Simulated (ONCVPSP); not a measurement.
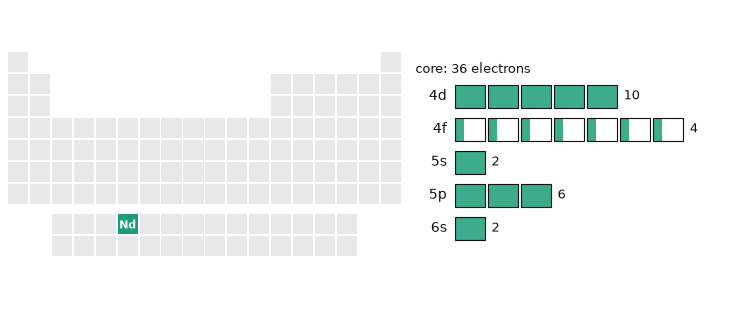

*Left, the place of neodymium in the periodic table; right, the valence shells of the reference configuration: a box for each of the 2l + 1 orbitals, shaded by the share of the shell that is filled, with the electron count at the right.*

Pseudopotential generation, with input and output: Nd

System: neodymium (Nd, Z = 60), core [Kr], reference valence 4d10 4f4 5s2 5p6 6s2, valence charge 24.
Method: ONCV potential, LDA (Perdew-Zunger), scalar-relativistic, made with ONCVPSP 4.0.1.

## Summary

- outcome: generated, with a ghost state
- cutoffs needed: 79 Ha and 134 Ha (the cutoffs at which the residual kinetic energy of the hardest occupied pseudo-wave falls to 1 and 0.1 mHa per electron)
- ghost test: GHOST(-) flagged for s at -884.7 eV, p at -288.2 eV; GHOST(+) flagged for s at 62.1 eV
- configuration tests: 2 of 4 tests not solved
- rms error of d²Exc/dni dnj: 4.71 mHa without and 2.81 mHa with the model core
- largest excitation error among the tests solved: +7.7 meV (all-electron minus pseudo) for 4d10 4f4 5s2 5p6 6s1
- clearest signs, in the scattering phases, of states that the all-electron atom lacks: s near 2.3 Ha
- range over which the phases arctan(r R′/R) at the test radius agree within 0.05 rad (a looser test near the poles than one of phase shifts): s: up to about 1.5 Ha; p: over the whole range computed; d: over the whole range computed; f: over the whole range computed
- hardware: 1 CPU thread, shared host
- wall time: 7 s

## Notes

The potential has a bound ghost state, so it can't be used as it stands. Warnings of the program, in the generation or the tests: wellstate: negative energy specified for n= 5 l= 2; psatom: WARNING lschvkbb convergence error n,l,iter= 4 3 3.

## Input
```
# ATOM AND REFERENCE CONFIGURATION
# atsym  z   nc   nv     iexc    psfile
  Nd 60.00    8    5        3      upf
#
#   n    l    f
    1    0    2.00
    2    0    2.00
    2    1    6.00
    3    0    2.00
    3    1    6.00
    3    2   10.00
    4    0    2.00
    4    1    6.00
    4    2   10.00
    4    3    4.00
    5    0    2.00
    5    1    6.00
    6    0    2.00
#
# PSEUDOPOTENTIAL AND OPTIMIZATION
# lmax
    3
#
#   l,   rc,      ep,       ncon, nbas, qcut
    0    2.05    0.00    4    8    6.00
    1    2.05    0.00    4    7    8.20
    2    0.95    0.00    4    9   13.30
    3    1.70    0.00    5   10    9.30
#
# LOCAL POTENTIAL
# lloc, lpopt,  rc(5),   dvloc0
    4    5    0.65    0.00
#
# VANDERBILT-KLEINMAN-BYLANDER PROJECTORs
# l, nproj, debl
    0    2    1.80
    1    3    2.60
    2    2    1.80
    3    2    1.70
#
# MODEL CORE CHARGE
# icmod, fcfact, rcfact
    3    3.75    1.30
#
# LOG DERIVATIVE ANALYSIS
# epsh1, epsh2, depsh
   -6.00    5.00    0.04
#
# OUTPUT GRID
# rlmax, drl
    6.00    0.01
#
# TEST CONFIGURATIONS
# ncnf
    4
# nvcnf
#   n    l    f
    5
    4    2   10.00
    4    3    4.00
    5    0    2.00
    5    1    6.00
    6    0    1.00
#
    5
    4    2   10.00
    4    3    4.00
    5    0    2.00
    5    1    6.00
    6    0    0.00
#
    5
    4    2   10.00
    4    3    3.00
    5    0    2.00
    5    1    6.00
    6    0    0.00
#
    5
    4    2    9.00
    4    3    4.00
    5    0    2.00
    5    1    6.00
    6    0    2.00
#
```

Launched with:
```bash
oncvpsp.x < Nd.dat > Nd.out
```

## Output (extracts)
```
ONCVPSP  (Optimized Norm-Conservinng Vanderbilt PSeudopotential)
scalar-relativistic version 4.0.1

#   n    l    f        energy (Ha)
    1    0    2.00    -1.5934675E+03
    2    0    2.00    -2.5777186E+02
    2    1    6.00    -2.3054066E+02
    3    0    2.00    -5.5905206E+01
    3    1    6.00    -4.7316905E+01
    3    2   10.00    -3.5373225E+01
    4    0    2.00    -1.1100386E+01
    4    1    6.00    -8.2854336E+00
    4    2   10.00    -4.2836181E+00
    4    3    4.00    -7.1215482E-02
    5    0    2.00    -1.4909636E+00
    5    1    6.00    -8.1438921E-01
    6    0    2.00    -1.3373893E-01

Reference configufation results
  iterations    30
  all-electron total energy (Ha)   -9.61709969D+03

Begin loop to  construct optimized pseudo wave functions
and semi-local pseudopoentials for all angular momenta

Calculating optimized projector #   1

 for l=   0

    Fraction of norm inside rc  0.882329
    Optimizing pswf for qcut=   5.99 a_B^-1,  ecut=  17.96 Ha
    Residual kinetic energy error=  2.57D-06 Ha

    Energy error per electron        Cutoff
         Ha          eV             Ha
         0.01000     0.27211        9.79
         0.00100     0.02721       12.77
         0.00010     0.00272       15.00
         0.00001     0.00027       16.82

Calculating optimized projector #   2

 for l=   0

    Fraction of norm inside rc  0.043127
    Optimizing pswf for qcut=   5.99 a_B^-1,  ecut=  17.96 Ha
    Residual kinetic energy error=  1.21D-06 Ha

    Energy error per electron        Cutoff
         Ha          eV             Ha
         0.01000     0.27211        7.11
         0.00100     0.02721       11.04
         0.00010     0.00272       13.89
         0.00001     0.00027       16.08

   Wellstate for l =  1  n =  7
     eigenvalue =   1.7856
     asymptotic potential =   2.2856
     half-point radius =  3.8818

   Wellstate for l =  1  n =  8
     eigenvalue =   4.3856
     asymptotic potential =   4.8856
     half-point radius =  3.5595

Calculating optimized projector #   1

 for l=   1

    Fraction of norm inside rc  0.741694
    Optimizing pswf for qcut=   8.21 a_B^-1,  ecut=  33.69 Ha
    Residual kinetic energy error=  3.65D-08 Ha

    Energy error per electron        Cutoff
         Ha          eV             Ha
         0.01000     0.27211       12.81
         0.00100     0.02721       18.11
         0.00010     0.00272       22.31
         0.00001     0.00027       25.82

Calculating optimized projector #   2

 for l=   1

    Fraction of norm inside rc  0.113052
    Optimizing pswf for qcut=   8.21 a_B^-1,  ecut=  33.69 Ha
    Residual kinetic energy error=  3.41D-08 Ha

    Energy error per electron        Cutoff
         Ha          eV             Ha
         0.01000     0.27211       13.63
         0.00100     0.02721       19.16
         0.00010     0.00272       23.45
         0.00001     0.00027       26.95

Calculating optimized projector #   3

 for l=   1

    Fraction of norm inside rc  0.130705
    Optimizing pswf for qcut=   8.21 a_B^-1,  ecut=  33.69 Ha
    Residual kinetic energy error=  3.26D-07 Ha

    Energy error per electron        Cutoff
         Ha          eV             Ha
         0.01000     0.27211       16.67
         0.00100     0.02721       22.16
         0.00010     0.00272       25.57
         0.00001     0.00027       28.42

WARNING wellstate: negative energy specified for n= 5 l=  2
WARNING scattering state with energy  0.25000000
WARNING will be used for the first projector

   Wellstate for l =  2  n =  5
     eigenvalue =   0.2500
     asymptotic potential =   0.7500
     half-point radius =  2.4129

Calculating optimized projector #   1

 for l=   2

    Fraction of norm inside rc  0.830866
    Optimizing pswf for qcut=  13.32 a_B^-1,  ecut=  88.69 Ha
    Residual kinetic energy error=  1.14D-04 Ha

    Energy error per electron        Cutoff
         Ha          eV             Ha
         0.01000     0.27211       66.14
         0.00100     0.02721       78.60
         0.00010     0.00272       90.13
         0.00001     0.00027      310.74

Calculating optimized projector #   2

 for l=   2

    Fraction of norm inside rc  0.051034
    Optimizing pswf for qcut=  13.32 a_B^-1,  ecut=  88.69 Ha
    Residual kinetic energy error=  4.02D-05 Ha

    Energy error per electron        Cutoff
         Ha          eV             Ha
         0.01000     0.27211       57.07
         0.00100     0.02721       72.25
         0.00010     0.00272       84.35
         0.00001     0.00027      116.44

   Wellstate for l =  3  n =  6
     eigenvalue =   1.6288
     asymptotic potential =   2.1288
     half-point radius =  4.3192

Calculating optimized projector #   1

 for l=   3

    Fraction of norm inside rc  0.844670
    Optimizing pswf for qcut=   9.30 a_B^-1,  ecut=  43.25 Ha
    Residual kinetic energy error=  6.80D-04 Ha

    Energy error per electron        Cutoff
         Ha          eV             Ha
         0.01000     0.27211       36.86
         0.00100     0.02721       42.61
         0.00010     0.00272      134.39

Calculating optimized projector #   2

 for l=   3

    Fraction of norm inside rc  0.095658
    Optimizing pswf for qcut=   9.30 a_B^-1,  ecut=  43.25 Ha
    Residual kinetic energy error=  1.07D-03 Ha

    Energy error per electron        Cutoff
         Ha          eV             Ha
         0.01000     0.27211       36.89
         0.00100     0.02721       43.80
         0.00010     0.00272      119.11
         0.00001     0.00027      174.86

Construct Vanderbilt / Kleinmman-Bylander projectors

B matrix Hermiticity error, ll=   0
   1   2    9.6252E-05

  Orthonormal projector coefficients  1.7530E+01  1.8921E+00

B matrix Hermiticity error, ll=   1
   1   2   -2.5823E-04
   1   3    4.2192E-04
   2   3    1.8852E-04

  Orthonormal projector coefficients  2.0198E+01  2.4055E+00  2.7772E-01

B matrix Hermiticity error, ll=   2
   1   2    1.2112E-03

  Orthonormal projector coefficients  1.7216E+01  3.9676E+00

B matrix Hermiticity error, ll=   3
   1   2   -2.2575E-04

  Orthonormal projector coefficients -1.0376E+01 -5.9177E+00

Model core correction analysis
  based on d2Exc/dn_idn_j

d2excae - all-electron derivatives

   -2.923545D-02   -1.901595D-02   -7.159661D-03   -4.615200D-03
   -5.804504D-04
   -1.901601D-02   -1.651058D-02   -1.287621D-02   -1.040323D-02
   -2.002994D-03
   -7.159628D-03   -1.287620D-02   -2.295755D-02   -2.036748D-02
   -1.838492D-03
   -4.615209D-03   -1.040324D-02   -2.036749D-02   -2.055948D-02
   -3.301119D-03
   -5.804536D-04   -2.002481D-03   -1.838404D-03   -3.300623D-03
   -2.313681D-02

d2excps - pseudofunction derivatives with no core correction

   -4.880886D-02   -2.248928D-02   -9.611734D-03   -4.994415D-03
   -8.233833D-04
   -2.248913D-02   -2.505351D-02   -1.765132D-02   -1.328211D-02
   -2.392371D-03
   -9.610936D-03   -1.765068D-02   -2.254082D-02   -2.058699D-02
   -1.822558D-03
   -4.993585D-03   -1.328142D-02   -2.058694D-02   -2.113466D-02
   -3.315349D-03
   -8.234274D-04   -2.392184D-03   -1.823348D-03   -3.315729D-03
   -2.313642D-02

rms 2nd derivative error    4.714775E-03

rmatch, rhocmatch    0.5663   59.7050

Teter function model core charge with specified parameters

d2excps - pseudofunction derivatives with core correction

   -3.761047D-02   -2.038121D-02   -8.934062D-03   -4.810355D-03
   -7.557383D-04
   -2.038092D-02   -2.420810D-02   -1.740153D-02   -1.318874D-02
   -2.367362D-03
   -8.933211D-03   -1.740087D-02   -2.246153D-02   -2.055665D-02
   -1.814807D-03
   -4.809511D-03   -1.318804D-02   -2.055660D-02   -2.112155D-02
   -3.312437D-03
   -7.557766D-04   -2.367173D-03   -1.815596D-03   -3.312815D-03
   -2.313566D-02

rms 2nd derivative error    2.806542E-03

Pseudoatom total energy -253.575284

Diagnostic tests using Vanderbilt-Kleinman-Bylander pseudopotentials
  1 or more projectors used as specified by nproj input data

   l    rcore       rmatch      e in        delta e   norm test  slope test

   0   2.0617060   2.1243038  -1.4909636  -0.0000012   1.0001040   1.0001052
   0   2.0617060   2.1243038  -0.1337389   0.0000016   1.0000327   1.0000299

   1   2.0617060   2.1243038  -0.8143892  -0.0000020   1.0000931   1.0001048
   1   2.0617060   2.1243038   1.7856108   0.0000374   1.0002643   1.0002643
   1   2.0617060   2.1243038   4.3856108   0.0000818   1.0003610   1.0003610

   2   0.9529875   0.9819223  -4.2836181   0.0000602   1.0003592   1.0004471
   2   0.9529875   0.9819223   0.2500000   0.0003818   1.0008133   1.0008133

   3   1.7025166   1.7542087  -0.0712155   0.0000011   1.0001902   1.0001820
   3   1.7025166   1.7542087   1.6287845   0.0000484   1.0002693   1.0002693

 Testing for bound ghosts
   n   l    E NL Schr. Eq   E Basis Diag.   E Cutoff

       0                      -32.512222     62.02  WARNING - GHOST(-)
   1   0       -1.490965       -1.490950     62.02
   2   0       -0.133737       -0.076892     62.02

       1                      -10.590060     71.25  WARNING - GHOST(-)
   2   1       -0.814391       -0.814325     71.25

   3   2       -4.283558       -4.283471    489.16

   4   3       -0.071214       -0.069445    210.82

 Testing for highly-localized positive-energy ghosts
       l    <radius>/rc     E Basis Diag.   E Cutoff

       0        0.300845        2.281147     62.02  WARNING - GHOST(+)

Test configuration 0

   n   l     f        eae           eps        diff
   1   0  2.0000-1593.46745877
   2   0  2.0000 -257.77186388
   2   1  6.0000 -230.54066193
   3   0  2.0000  -55.90520564
   3   1  6.0000  -47.31690493
   3   2 10.0000  -35.37322460
   4   0  2.0000  -11.10038552
   4   1  6.0000   -8.28543358
   4   2 10.0000   -4.28361810   -4.28355791    6.02D-05
   4   3  4.0000   -0.07121548   -0.07121436    1.12D-06
   5   0  2.0000   -1.49096363   -1.49096481   -1.18D-06
   5   1  6.0000   -0.81438921   -0.81439118   -1.96D-06
   6   0  2.0000   -0.13373893   -0.13373728    1.65D-06

    Total energies and differences
      AE_ref= -9.61709969D+03  AE_tst= -9.61709969D+03  dif=  0.00D+00
      PS_ref= -2.53575284D+02  PS_tst= -2.53575284D+02  dif= -2.33D-12
      PSP excitation error=  2.33D-12

Test configuration 1

   n   l     f        eae           eps        diff
   1   0  2.0000-1593.68837291
   2   0  2.0000 -257.99168854
   2   1  6.0000 -230.76062904
   3   0  2.0000  -56.12359734
   3   1  6.0000  -47.53532768
   3   2 10.0000  -35.59178390
   4   0  2.0000  -11.31932739
   4   1  6.0000   -8.50457783
   4   2 10.0000   -4.50310899   -4.50373904   -6.30D-04
   4   3  4.0000   -0.29089791   -0.29147988   -5.82D-04
   5   0  2.0000   -1.71323999   -1.71301993    2.20D-04
   5   1  6.0000   -1.03586572   -1.03571574    1.50D-04
   6   0  1.0000   -0.31071417   -0.31066828    4.59D-05

    Total energies and differences
      AE_ref= -9.61709969D+03  AE_tst= -9.61687899D+03  dif=  2.21D-01
      PS_ref= -2.53575284D+02  PS_tst= -2.53354871D+02  dif=  2.20D-01
      PSP excitation error=  2.82D-04

Test configuration 2

   n   l     f        eae           eps        diff
   1   0  2.0000-1593.94645582
   2   0  2.0000 -258.24804963
   2   1  6.0000 -231.01718146
   3   0  2.0000  -56.37788357
   3   1  6.0000  -47.78965510
   3   2 10.0000  -35.84630832
   4   0  2.0000  -11.57423194
   4   1  6.0000   -8.75973725
   4   2 10.0000   -4.75869157   -4.76066069   -1.97D-03
   4   3  4.0000   -0.54601208   -0.54756632   -1.55D-03
   5   0  2.0000   -1.97145854   -1.97107465    3.84D-04
   5   1  6.0000   -1.29179102   -1.29151045    2.81D-04

    Total energies and differences
      AE_ref= -9.61709969D+03  AE_tst= -9.61647511D+03  dif=  6.25D-01
      PS_ref= -2.53575284D+02  PS_tst= -2.52950964D+02  dif=  6.24D-01
      PSP excitation error=  2.51D-04

Test configuration 3

psatom: WARNING lschvkbb convergence error n,l,iter=   4   3   3
ea(ii),et,emin,emax -7.121436E-02 -7.833580E-02 -7.833580E-02 -7.833580E-02
run_config: WARNING for fully non-local PS atom, stg. 1
 WARNING no output for configuration 4

Test configuration 4

psatom: WARNING lschvkbb convergence error n,l,iter=   4   3   3
ea(ii),et,emin,emax -7.121436E-02 -7.833580E-02 -7.833580E-02 -7.833580E-02
run_config: WARNING for fully non-local PS atom, stg. 1
 WARNING no output for configuration 5
```

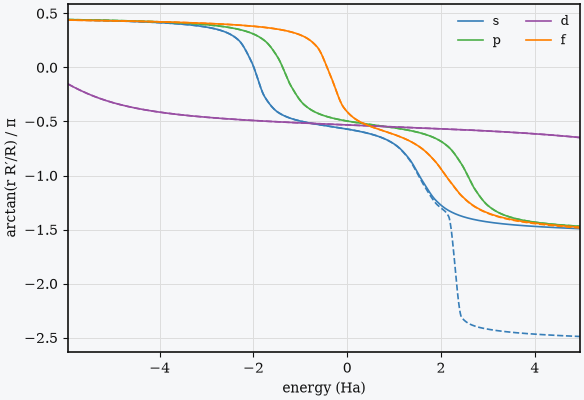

*Unwrapped phase arctan(r R′/R) in units of π against energy, all-electron (solid) and pseudo (dashed); the pseudo phase is matched to the all-electron one at the reference energy. Here R(r) is the radial function. A near-vertical step is a level narrower than the spacing of the points behind the curves.*

- Range over which the phases agree within 0.05 rad: s: up to about 1.5 Ha; p: over the whole range drawn; d: over the whole range drawn; f: over the whole range drawn.
- Ghost states: Going away from the reference energies, the phases part by more than π/2 in: s at about 2.3 Ha (above its reference energy, pseudo phase lower, at the flagged ghost). Such a step is either a state that only one of the two atoms has or an ordinary level shifted in energy. The separate test gives: GHOST(-) flagged for s at -884.7 eV, p at -288.2 eV; GHOST(+) flagged for s at 62.1 eV. The bound ghosts lie below the range of the plot.

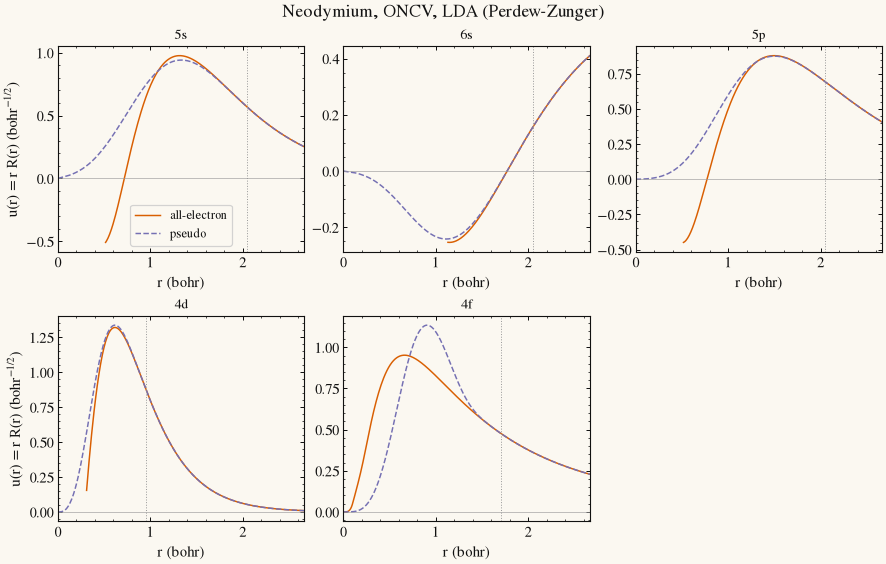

*Pseudo-waves (dashed) against the all-electron radial functions (solid). Dotted lines mark the matching radii. The innermost oscillations of some all-electron curves aren't drawn.*

Pseudo-waves: 5s has no node; 6s has a node at about 1.8 bohr; 5p has no node; 4d has no node; 4f has no node. A node in 6s is expected, since a lower shell of the same l is also in the valence and the two must stay orthogonal.

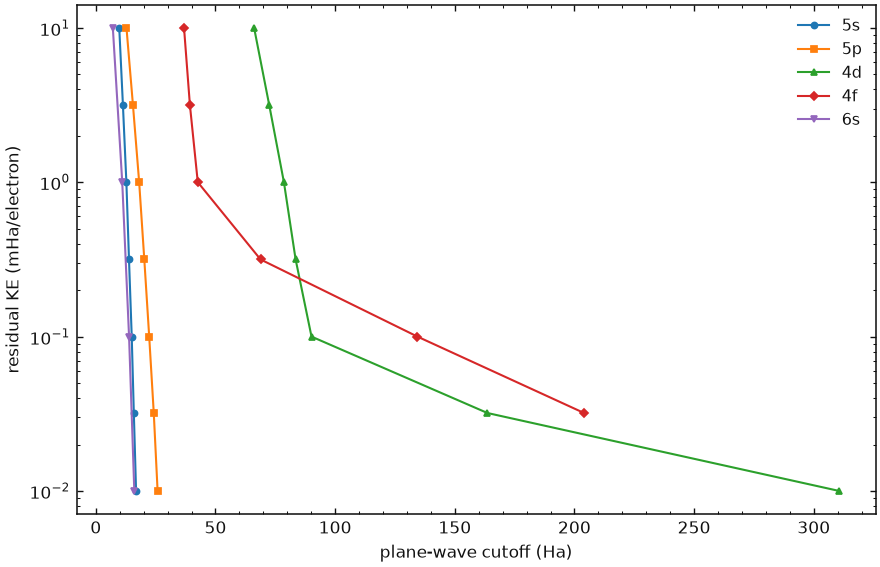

*Residual kinetic energy of the pseudo-waves (the first of each channel, and further valence shells) beyond the plane-wave cutoff, as the generator prints it.*

- Cutoffs for 1 mHa per electron: 4d: 79 Ha; 4f: 43 Ha; 5p: 18 Ha; 5s: 13 Ha; 6s: 11 Ha.
- Cutoffs for the occupied states: 79 Ha for 1 mHa and 134 Ha for 0.1 mHa per electron. The first is set by 4d.
- Hardest wave at 1 mHa per electron: 4d, with rc = 0.95 bohr and qcut = 13.3 1/bohr. The optimisation minimises, but can't always remove, the kinetic energy above qcut²/2 = 88.4 Ha, and a larger rc would as a rule soften the wave at some cost in transferability. The potential isn't sound: its ghost test gives GHOST(-) flagged for s at -884.7 eV, p at -288.2 eV; GHOST(+) flagged for s at 62.1 eV.

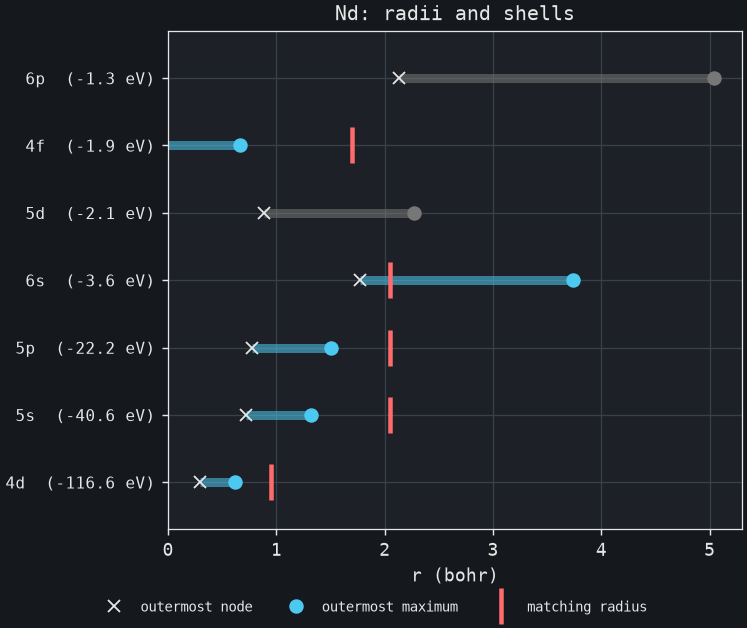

*Outer shells of the all-electron reference atom: each bar runs from the outermost node (or the nucleus) to the outermost maximum of u(r); the tick is the radius chosen for the pseudo-wave. Shells without a tick have no pseudo-wave of their own. Levels, nodes and maxima are from ld1.x, scalar-relativistic.*

- Radii against the shells: 4d: 0.95 bohr, outside the maximum; 5s: 2.05 bohr, outside the maximum; 5p: 2.05 bohr, outside the maximum; 6s: 2.05 bohr, between node and maximum; 4f: 1.70 bohr, outside the maximum.
